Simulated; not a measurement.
**Molecular dynamics of BNH$_{5}$O$_{2}$F (part 2 of 3)**

BNH$_{5}$O$_{2}$F; RKS BLYP-D4/cc-pVDZ. It belongs to a series of runs on one base structure; here: dynamics from the highest image of the converged band.

Geometry of the input (Å):
```
B  -0.3312  0.2495  -0.1573
F  0.8899  -0.7599  -1.2496
O  0.0333  1.5642  -0.4455
O  -1.6283  -0.1906  -0.3496
H  0.9744  -0.9971  -0.0621
N  0.3982  -0.5626  0.9601
H  0.9696  1.6117  -0.7174
H  -2.0474  0.3217  -1.0679
H  0.9488  -0.0122  1.6291
H  -0.2070  -1.2249  1.4604
```

**The program's output, continued**
```
md step   101: t =    50.50 fs  T =   427.2 K  F+E_penalty+E_count = -9061.26266813 eV  E_kin = 0.441733 eV  conserved = -9060.82093470 eV  (31 SCF iters, 3 dispersion substeps)
md step   102: t =    51.00 fs  T =   423.9 K  F+E_penalty+E_count = -9061.25925182 eV  E_kin = 0.438389 eV  conserved = -9060.82086280 eV  (30 SCF iters, 3 dispersion substeps)
md step   103: t =    51.50 fs  T =   420.2 K  F+E_penalty+E_count = -9061.25536453 eV  E_kin = 0.434568 eV  conserved = -9060.82079701 eV  (31 SCF iters, 3 dispersion substeps)
md step   104: t =    52.00 fs  T =   417.0 K  F+E_penalty+E_count = -9061.25198131 eV  E_kin = 0.431208 eV  conserved = -9060.82077296 eV  (31 SCF iters, 3 dispersion substeps)
md step   105: t =    52.50 fs  T =   414.5 K  F+E_penalty+E_count = -9061.24945455 eV  E_kin = 0.428651 eV  conserved = -9060.82080396 eV  (31 SCF iters, 3 dispersion substeps)
md step   106: t =    53.00 fs  T =   412.4 K  F+E_penalty+E_count = -9061.24731813 eV  E_kin = 0.426448 eV  conserved = -9060.82087045 eV  (31 SCF iters, 3 dispersion substeps)
md step   107: t =    53.50 fs  T =   409.7 K  F+E_penalty+E_count = -9061.24458182 eV  E_kin = 0.423651 eV  conserved = -9060.82093121 eV  (30 SCF iters, 3 dispersion substeps)
md step   108: t =    54.00 fs  T =   405.6 K  F+E_penalty+E_count = -9061.24035175 eV  E_kin = 0.419403 eV  conserved = -9060.82094858 eV  (31 SCF iters, 3 dispersion substeps)
md step   109: t =    54.50 fs  T =   399.9 K  F+E_penalty+E_count = -9061.23439963 eV  E_kin = 0.413490 eV  conserved = -9060.82090960 eV  (30 SCF iters, 3 dispersion substeps)
md step   110: t =    55.00 fs  T =   393.1 K  F+E_penalty+E_count = -9061.22735846 eV  E_kin = 0.406527 eV  conserved = -9060.82083144 eV  (31 SCF iters, 3 dispersion substeps)
md step   111: t =    55.50 fs  T =   386.5 K  F+E_penalty+E_count = -9061.22046655 eV  E_kin = 0.399718 eV  conserved = -9060.82074824 eV  (30 SCF iters, 3 dispersion substeps)
md step   112: t =    56.00 fs  T =   381.3 K  F+E_penalty+E_count = -9061.21503792 eV  E_kin = 0.394344 eV  conserved = -9060.82069416 eV  (28 SCF iters, 3 dispersion substeps)
md step   113: t =    56.50 fs  T =   378.3 K  F+E_penalty+E_count = -9061.21193049 eV  E_kin = 0.391242 eV  conserved = -9060.82068847 eV  (31 SCF iters, 3 dispersion substeps)
md step   114: t =    57.00 fs  T =   377.6 K  F+E_penalty+E_count = -9061.21123625 eV  E_kin = 0.390505 eV  conserved = -9060.82073105 eV  (30 SCF iters, 3 dispersion substeps)
md step   115: t =    57.50 fs  T =   378.6 K  F+E_penalty+E_count = -9061.21228027 eV  E_kin = 0.391476 eV  conserved = -9060.82080414 eV  (31 SCF iters, 3 dispersion substeps)
md step   116: t =    58.00 fs  T =   380.1 K  F+E_penalty+E_count = -9061.21389935 eV  E_kin = 0.393020 eV  conserved = -9060.82087937 eV  (31 SCF iters, 3 dispersion substeps)
md step   117: t =    58.50 fs  T =   381.0 K  F+E_penalty+E_count = -9061.21489212 eV  E_kin = 0.393965 eV  conserved = -9060.82092703 eV  (31 SCF iters, 3 dispersion substeps)
md step   118: t =    59.00 fs  T =   380.6 K  F+E_penalty+E_count = -9061.21448924 eV  E_kin = 0.393562 eV  conserved = -9060.82092687 eV  (31 SCF iters, 3 dispersion substeps)
md step   119: t =    59.50 fs  T =   378.9 K  F+E_penalty+E_count = -9061.21266671 eV  E_kin = 0.391788 eV  conserved = -9060.82087886 eV  (31 SCF iters, 3 dispersion substeps)
md step   120: t =    60.00 fs  T =   376.5 K  F+E_penalty+E_count = -9061.21014058 eV  E_kin = 0.389333 eV  conserved = -9060.82080722 eV  (31 SCF iters, 3 dispersion substeps)
md step   121: t =    60.50 fs  T =   374.5 K  F+E_penalty+E_count = -9061.20798883 eV  E_kin = 0.387237 eV  conserved = -9060.82075186 eV  (31 SCF iters, 3 dispersion substeps)
md step   122: t =    61.00 fs  T =   373.6 K  F+E_penalty+E_count = -9061.20704124 eV  E_kin = 0.386294 eV  conserved = -9060.82074750 eV  (31 SCF iters, 3 dispersion substeps)
md step   123: t =    61.50 fs  T =   373.8 K  F+E_penalty+E_count = -9061.20735321 eV  E_kin = 0.386550 eV  conserved = -9060.82080300 eV  (31 SCF iters, 3 dispersion substeps)
md step   124: t =    62.00 fs  T =   374.4 K  F+E_penalty+E_count = -9061.20807488 eV  E_kin = 0.387180 eV  conserved = -9060.82089444 eV  (31 SCF iters, 3 dispersion substeps)
md step   125: t =    62.50 fs  T =   374.1 K  F+E_penalty+E_count = -9061.20780892 eV  E_kin = 0.386829 eV  conserved = -9060.82097976 eV  (31 SCF iters, 3 dispersion substeps)
md step   126: t =    63.00 fs  T =   371.6 K  F+E_penalty+E_count = -9061.20525444 eV  E_kin = 0.384234 eV  conserved = -9060.82102056 eV  (31 SCF iters, 3 dispersion substeps)
md step   127: t =    63.50 fs  T =   366.3 K  F+E_penalty+E_count = -9061.19979514 eV  E_kin = 0.378794 eV  conserved = -9060.82100084 eV  (31 SCF iters, 3 dispersion substeps)
md step   128: t =    64.00 fs  T =   358.6 K  F+E_penalty+E_count = -9061.19175078 eV  E_kin = 0.370819 eV  conserved = -9060.82093151 eV  (31 SCF iters, 3 dispersion substeps)
md step   129: t =    64.50 fs  T =   349.5 K  F+E_penalty+E_count = -9061.18221114 eV  E_kin = 0.361368 eV  conserved = -9060.82084312 eV  (31 SCF iters, 3 dispersion substeps)
md step   130: t =    65.00 fs  T =   340.2 K  F+E_penalty+E_count = -9061.17256393 eV  E_kin = 0.351793 eV  conserved = -9060.82077111 eV  (30 SCF iters, 3 dispersion substeps)
md step   131: t =    65.50 fs  T =   331.9 K  F+E_penalty+E_count = -9061.16394098 eV  E_kin = 0.343200 eV  conserved = -9060.82074148 eV  (28 SCF iters, 3 dispersion substeps)
md step   132: t =    66.00 fs  T =   325.0 K  F+E_penalty+E_count = -9061.15680987 eV  E_kin = 0.336048 eV  conserved = -9060.82076146 eV  (30 SCF iters, 3 dispersion substeps)
md step   133: t =    66.50 fs  T =   319.2 K  F+E_penalty+E_count = -9061.15085827 eV  E_kin = 0.330040 eV  conserved = -9060.82081809 eV  (30 SCF iters, 3 dispersion substeps)
md step   134: t =    67.00 fs  T =   313.6 K  F+E_penalty+E_count = -9061.14519800 eV  E_kin = 0.324315 eV  conserved = -9060.82088341 eV  (30 SCF iters, 3 dispersion substeps)
md step   135: t =    67.50 fs  T =   307.4 K  F+E_penalty+E_count = -9061.13880589 eV  E_kin = 0.317881 eV  conserved = -9060.82092475 eV  (29 SCF iters, 3 dispersion substeps)
md step   136: t =    68.00 fs  T =   299.9 K  F+E_penalty+E_count = -9061.13103901 eV  E_kin = 0.310122 eV  conserved = -9060.82091704 eV  (30 SCF iters, 3 dispersion substeps)
md step   137: t =    68.50 fs  T =   291.2 K  F+E_penalty+E_count = -9061.12202450 eV  E_kin = 0.301170 eV  conserved = -9060.82085476 eV  (30 SCF iters, 3 dispersion substeps)
md step   138: t =    69.00 fs  T =   282.4 K  F+E_penalty+E_count = -9061.11273869 eV  E_kin = 0.291981 eV  conserved = -9060.82075783 eV  (30 SCF iters, 3 dispersion substeps)
md step   139: t =    69.50 fs  T =   274.7 K  F+E_penalty+E_count = -9061.10469100 eV  E_kin = 0.284025 eV  conserved = -9060.82066574 eV  (30 SCF iters, 3 dispersion substeps)
md step   140: t =    70.00 fs  T =   269.5 K  F+E_penalty+E_count = -9061.09931078 eV  E_kin = 0.278691 eV  conserved = -9060.82061933 eV  (30 SCF iters, 3 dispersion substeps)
md step   141: t =    70.50 fs  T =   267.6 K  F+E_penalty+E_count = -9061.09731776 eV  E_kin = 0.276678 eV  conserved = -9060.82063939 eV  (30 SCF iters, 3 dispersion substeps)
md step   142: t =    71.00 fs  T =   268.5 K  F+E_penalty+E_count = -9061.09840138 eV  E_kin = 0.277686 eV  conserved = -9060.82071546 eV  (29 SCF iters, 3 dispersion substeps)
md step   143: t =    71.50 fs  T =   271.3 K  F+E_penalty+E_count = -9061.10137854 eV  E_kin = 0.280566 eV  conserved = -9060.82081238 eV  (29 SCF iters, 3 dispersion substeps)
md step   144: t =    72.00 fs  T =   274.5 K  F+E_penalty+E_count = -9061.10473534 eV  E_kin = 0.283847 eV  conserved = -9060.82088860 eV  (30 SCF iters, 3 dispersion substeps)
md step   145: t =    72.50 fs  T =   276.9 K  F+E_penalty+E_count = -9061.10727137 eV  E_kin = 0.286356 eV  conserved = -9060.82091555 eV  (30 SCF iters, 3 dispersion substeps)
md step   146: t =    73.00 fs  T =   278.2 K  F+E_penalty+E_count = -9061.10854879 eV  E_kin = 0.287660 eV  conserved = -9060.82088831 eV  (30 SCF iters, 3 dispersion substeps)
md step   147: t =    73.50 fs  T =   278.7 K  F+E_penalty+E_count = -9061.10897511 eV  E_kin = 0.288149 eV  conserved = -9060.82082564 eV  (30 SCF iters, 3 dispersion substeps)
md step   148: t =    74.00 fs  T =   279.2 K  F+E_penalty+E_count = -9061.10951778 eV  E_kin = 0.288758 eV  conserved = -9060.82076003 eV  (30 SCF iters, 3 dispersion substeps)
md step   149: t =    74.50 fs  T =   280.9 K  F+E_penalty+E_count = -9061.11119567 eV  E_kin = 0.290471 eV  conserved = -9060.82072435 eV  (30 SCF iters, 3 dispersion substeps)
md step   150: t =    75.00 fs  T =   284.1 K  F+E_penalty+E_count = -9061.11456302 eV  E_kin = 0.293824 eV  conserved = -9060.82073861 eV  (29 SCF iters, 3 dispersion substeps)
md step   151: t =    75.50 fs  T =   288.8 K  F+E_penalty+E_count = -9061.11939538 eV  E_kin = 0.298594 eV  conserved = -9060.82080180 eV  (31 SCF iters, 3 dispersion substeps)
md step   152: t =    76.00 fs  T =   293.8 K  F+E_penalty+E_count = -9061.12470477 eV  E_kin = 0.303813 eV  conserved = -9060.82089178 eV  (31 SCF iters, 3 dispersion substeps)
md step   153: t =    76.50 fs  T =   298.0 K  F+E_penalty+E_count = -9061.12908570 eV  E_kin = 0.308113 eV  conserved = -9060.82097313 eV  (31 SCF iters, 3 dispersion substeps)
md step   154: t =    77.00 fs  T =   300.0 K  F+E_penalty+E_count = -9061.13126734 eV  E_kin = 0.310256 eV  conserved = -9060.82101125 eV  (31 SCF iters, 3 dispersion substeps)
md step   155: t =    77.50 fs  T =   299.5 K  F+E_penalty+E_count = -9061.13065209 eV  E_kin = 0.309665 eV  conserved = -9060.82098748 eV  (31 SCF iters, 3 dispersion substeps)
md step   156: t =    78.00 fs  T =   296.6 K  F+E_penalty+E_count = -9061.12759950 eV  E_kin = 0.306689 eV  conserved = -9060.82091032 eV  (32 SCF iters, 3 dispersion substeps)
md step   157: t =    78.50 fs  T =   292.5 K  F+E_penalty+E_count = -9061.12329148 eV  E_kin = 0.302477 eV  conserved = -9060.82081406 eV  (31 SCF iters, 3 dispersion substeps)
md step   158: t =    79.00 fs  T =   288.6 K  F+E_penalty+E_count = -9061.11920615 eV  E_kin = 0.298464 eV  conserved = -9060.82074250 eV  (32 SCF iters, 3 dispersion substeps)
md step   159: t =    79.50 fs  T =   286.0 K  F+E_penalty+E_count = -9061.11644820 eV  E_kin = 0.295722 eV  conserved = -9060.82072626 eV  (31 SCF iters, 3 dispersion substeps)
md step   160: t =    80.00 fs  T =   284.8 K  F+E_penalty+E_count = -9061.11528374 eV  E_kin = 0.294517 eV  conserved = -9060.82076636 eV  (32 SCF iters, 3 dispersion substeps)
md step   161: t =    80.50 fs  T =   284.6 K  F+E_penalty+E_count = -9061.11511932 eV  E_kin = 0.294283 eV  conserved = -9060.82083644 eV  (32 SCF iters, 3 dispersion substeps)
md step   162: t =    81.00 fs  T =   284.3 K  F+E_penalty+E_count = -9061.11490193 eV  E_kin = 0.294003 eV  conserved = -9060.82089861 eV  (32 SCF iters, 3 dispersion substeps)
md step   163: t =    81.50 fs  T =   283.1 K  F+E_penalty+E_count = -9061.11370091 eV  E_kin = 0.292779 eV  conserved = -9060.82092227 eV  (32 SCF iters, 3 dispersion substeps)
md step   164: t =    82.00 fs  T =   280.7 K  F+E_penalty+E_count = -9061.11118155 eV  E_kin = 0.290285 eV  conserved = -9060.82089642 eV  (31 SCF iters, 3 dispersion substeps)
md step   165: t =    82.50 fs  T =   277.5 K  F+E_penalty+E_count = -9061.10777810 eV  E_kin = 0.286946 eV  conserved = -9060.82083190 eV  (31 SCF iters, 3 dispersion substeps)
md step   166: t =    83.00 fs  T =   274.4 K  F+E_penalty+E_count = -9061.10452364 eV  E_kin = 0.283768 eV  conserved = -9060.82075589 eV  (31 SCF iters, 3 dispersion substeps)
md step   167: t =    83.50 fs  T =   272.6 K  F+E_penalty+E_count = -9061.10262174 eV  E_kin = 0.281920 eV  conserved = -9060.82070130 eV  (31 SCF iters, 3 dispersion substeps)
md step   168: t =    84.00 fs  T =   272.9 K  F+E_penalty+E_count = -9061.10292936 eV  E_kin = 0.282235 eV  conserved = -9060.82069401 eV  (31 SCF iters, 3 dispersion substeps)
md step   169: t =    84.50 fs  T =   275.4 K  F+E_penalty+E_count = -9061.10555299 eV  E_kin = 0.284811 eV  conserved = -9060.82074194 eV  (28 SCF iters, 3 dispersion substeps)
md step   170: t =    85.00 fs  T =   279.4 K  F+E_penalty+E_count = -9061.10972945 eV  E_kin = 0.288899 eV  conserved = -9060.82083010 eV  (30 SCF iters, 3 dispersion substeps)
md step   171: t =    85.50 fs  T =   283.5 K  F+E_penalty+E_count = -9061.11406523 eV  E_kin = 0.293140 eV  conserved = -9060.82092492 eV  (31 SCF iters, 3 dispersion substeps)
md step   172: t =    86.00 fs  T =   286.3 K  F+E_penalty+E_count = -9061.11706213 eV  E_kin = 0.296074 eV  conserved = -9060.82098790 eV  (31 SCF iters, 3 dispersion substeps)
md step   173: t =    86.50 fs  T =   286.9 K  F+E_penalty+E_count = -9061.11771521 eV  E_kin = 0.296721 eV  conserved = -9060.82099409 eV  (31 SCF iters, 3 dispersion substeps)
md step   174: t =    87.00 fs  T =   285.2 K  F+E_penalty+E_count = -9061.11589947 eV  E_kin = 0.294954 eV  conserved = -9060.82094519 eV  (31 SCF iters, 3 dispersion substeps)
md step   175: t =    87.50 fs  T =   281.9 K  F+E_penalty+E_count = -9061.11233885 eV  E_kin = 0.291468 eV  conserved = -9060.82087087 eV  (30 SCF iters, 3 dispersion substeps)
md step   176: t =    88.00 fs  T =   277.9 K  F+E_penalty+E_count = -9061.10815835 eV  E_kin = 0.287347 eV  conserved = -9060.82081139 eV  (31 SCF iters, 3 dispersion substeps)
md step   177: t =    88.50 fs  T =   274.1 K  F+E_penalty+E_count = -9061.10427227 eV  E_kin = 0.283478 eV  conserved = -9060.82079471 eV  (30 SCF iters, 3 dispersion substeps)
md step   178: t =    89.00 fs  T =   270.9 K  F+E_penalty+E_count = -9061.10095441 eV  E_kin = 0.280132 eV  conserved = -9060.82082232 eV  (31 SCF iters, 3 dispersion substeps)
md step   179: t =    89.50 fs  T =   267.8 K  F+E_penalty+E_count = -9061.09780456 eV  E_kin = 0.276932 eV  conserved = -9060.82087302 eV  (31 SCF iters, 3 dispersion substeps)
md step   180: t =    90.00 fs  T =   264.1 K  F+E_penalty+E_count = -9061.09406734 eV  E_kin = 0.273150 eV  conserved = -9060.82091712 eV  (31 SCF iters, 3 dispersion substeps)
md step   181: t =    90.50 fs  T =   259.3 K  F+E_penalty+E_count = -9061.08908658 eV  E_kin = 0.268155 eV  conserved = -9060.82093147 eV  (30 SCF iters, 3 dispersion substeps)
md step   182: t =    91.00 fs  T =   253.1 K  F+E_penalty+E_count = -9061.08266821 eV  E_kin = 0.261761 eV  conserved = -9060.82090685 eV  (30 SCF iters, 3 dispersion substeps)
md step   183: t =    91.50 fs  T =   246.0 K  F+E_penalty+E_count = -9061.07522794 eV  E_kin = 0.254379 eV  conserved = -9060.82084900 eV  (31 SCF iters, 3 dispersion substeps)
md step   184: t =    92.00 fs  T =   238.8 K  F+E_penalty+E_count = -9061.06770263 eV  E_kin = 0.246928 eV  conserved = -9060.82077494 eV  (31 SCF iters, 3 dispersion substeps)
md step   185: t =    92.50 fs  T =   232.6 K  F+E_penalty+E_count = -9061.06127460 eV  E_kin = 0.240566 eV  conserved = -9060.82070851 eV  (31 SCF iters, 3 dispersion substeps)
md step   186: t =    93.00 fs  T =   228.5 K  F+E_penalty+E_count = -9061.05699486 eV  E_kin = 0.236323 eV  conserved = -9060.82067218 eV  (31 SCF iters, 3 dispersion substeps)
md step   187: t =    93.50 fs  T =   227.0 K  F+E_penalty+E_count = -9061.05542886 eV  E_kin = 0.234750 eV  conserved = -9060.82067893 eV  (30 SCF iters, 3 dispersion substeps)
md step   188: t =    94.00 fs  T =   228.0 K  F+E_penalty+E_count = -9061.05645615 eV  E_kin = 0.235730 eV  conserved = -9060.82072597 eV  (28 SCF iters, 3 dispersion substeps)
md step   189: t =    94.50 fs  T =   230.7 K  F+E_penalty+E_count = -9061.05932173 eV  E_kin = 0.238528 eV  conserved = -9060.82079365 eV  (31 SCF iters, 3 dispersion substeps)
md step   190: t =    95.00 fs  T =   234.1 K  F+E_penalty+E_count = -9061.06294693 eV  E_kin = 0.242094 eV  conserved = -9060.82085275 eV  (30 SCF iters, 3 dispersion substeps)
md step   191: t =    95.50 fs  T =   237.4 K  F+E_penalty+E_count = -9061.06638116 eV  E_kin = 0.245502 eV  conserved = -9060.82087891 eV  (30 SCF iters, 3 dispersion substeps)
md step   192: t =    96.00 fs  T =   240.1 K  F+E_penalty+E_count = -9061.06917826 eV  E_kin = 0.248312 eV  conserved = -9060.82086607 eV  (30 SCF iters, 3 dispersion substeps)
md step   193: t =    96.50 fs  T =   242.4 K  F+E_penalty+E_count = -9061.07149357 eV  E_kin = 0.250663 eV  conserved = -9060.82083020 eV  (31 SCF iters, 3 dispersion substeps)
md step   194: t =    97.00 fs  T =   244.7 K  F+E_penalty+E_count = -9061.07384504 eV  E_kin = 0.253045 eV  conserved = -9060.82079963 eV  (31 SCF iters, 3 dispersion substeps)
md step   195: t =    97.50 fs  T =   247.5 K  F+E_penalty+E_count = -9061.07668722 eV  E_kin = 0.255890 eV  conserved = -9060.82079707 eV  (31 SCF iters, 3 dispersion substeps)
md step   196: t =    98.00 fs  T =   250.7 K  F+E_penalty+E_count = -9061.08006341 eV  E_kin = 0.259236 eV  conserved = -9060.82082700 eV  (31 SCF iters, 3 dispersion substeps)
md step   197: t =    98.50 fs  T =   254.0 K  F+E_penalty+E_count = -9061.08352880 eV  E_kin = 0.262653 eV  conserved = -9060.82087584 eV  (30 SCF iters, 3 dispersion substeps)
md step   198: t =    99.00 fs  T =   256.7 K  F+E_penalty+E_count = -9061.08634714 eV  E_kin = 0.265425 eV  conserved = -9060.82092252 eV  (30 SCF iters, 3 dispersion substeps)
md step   199: t =    99.50 fs  T =   258.1 K  F+E_penalty+E_count = -9061.08781000 eV  E_kin = 0.266860 eV  conserved = -9060.82094951 eV  (30 SCF iters, 3 dispersion substeps)
these checks for a lower state are left out or cut short: starts, cluster_reference, orbital_swaps, neighbouring_geometries, increment
1048 factors; their error is unknown
mean field -9060.80540931 eV, -332.9784571578 hartree, gradient 2.3e-5 eV, S^2 0.000000; 0 other end points of the search recorded, 0 dependent functions left out
the calculation of the forces begins
reference -9060.80570596 eV, -332.9784680594 hartree; 21, 21 occupied and 74, 74 virtual orbitals, 1048 factors
1048 factors; their error is unknown
mean field -9060.80540931 eV, -332.9784571578 hartree, gradient 2.2e-5 eV, S^2 0.000000; 1 other end points of the search recorded, 0 dependent functions left out
the calculation of the forces begins
reference -9060.80570596 eV, -332.9784680594 hartree; 21, 21 occupied and 74, 74 virtual orbitals, 1048 factors
md step   200: t =   100.00 fs  T =   257.8 K  F+E_penalty+E_count = -9061.08750792 eV  E_kin = 0.266559 eV  conserved = -9060.82094898 eV  (28 SCF iters, 3 dispersion substeps)
```

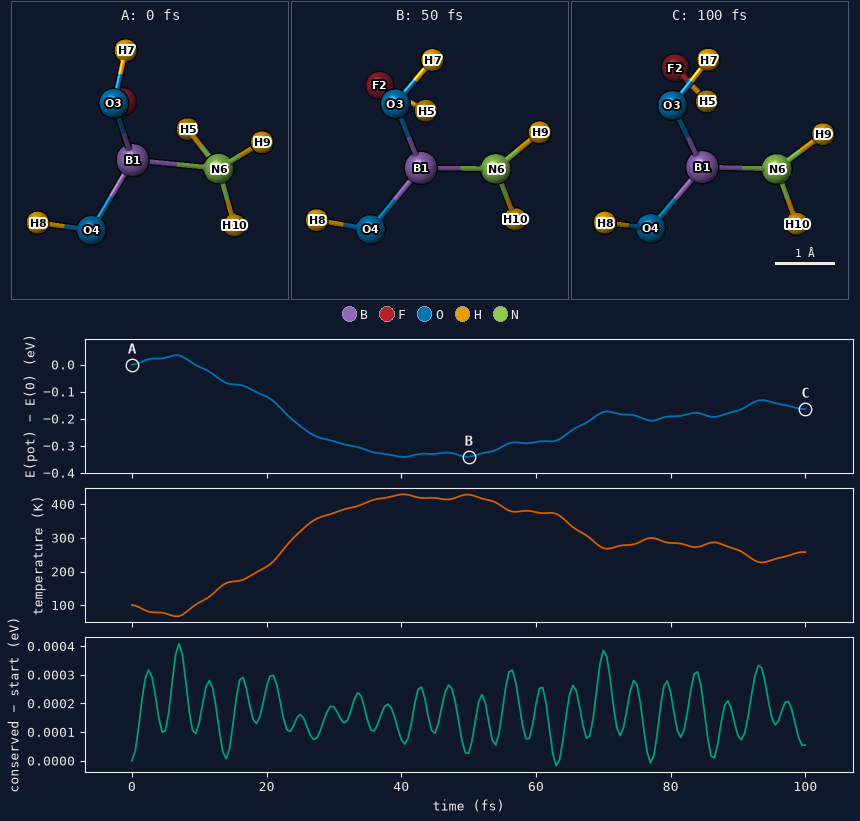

Fig. 1: Frames of the molecular dynamics (ball-and-stick, seen at a tilt) above the curves, on which the letters mark them. The trajectory kept here has 201 frames over 100 fs. The temperature starts at 100 K, ranges from 67 to 430 K and averages 308 K over the second half. The potential energy ends 0.163 eV below its first value. The conserved quantity stays within 0.00043 eV. After an unweighted best fit of the last frame on the first, the root-mean-square displacement is 0.59 Å, and F2 has moved furthest (1.29 Å).

The BLYP-D4/cc-pVDZ dynamics run behind this (10 atoms in its input) took 2.4 min (wall time) on 2 threads of Intel Xeon 6975P-C (Granite Rapids), with a peak memory of 0.14 GiB. Command: `dft run input.yaml --threads 2 --pin off --max-ram 3072MiB --backend cpu --events-out ev --progress --plain --runs-dir out`. The host was shared, so the time is rough. The program was a development build.
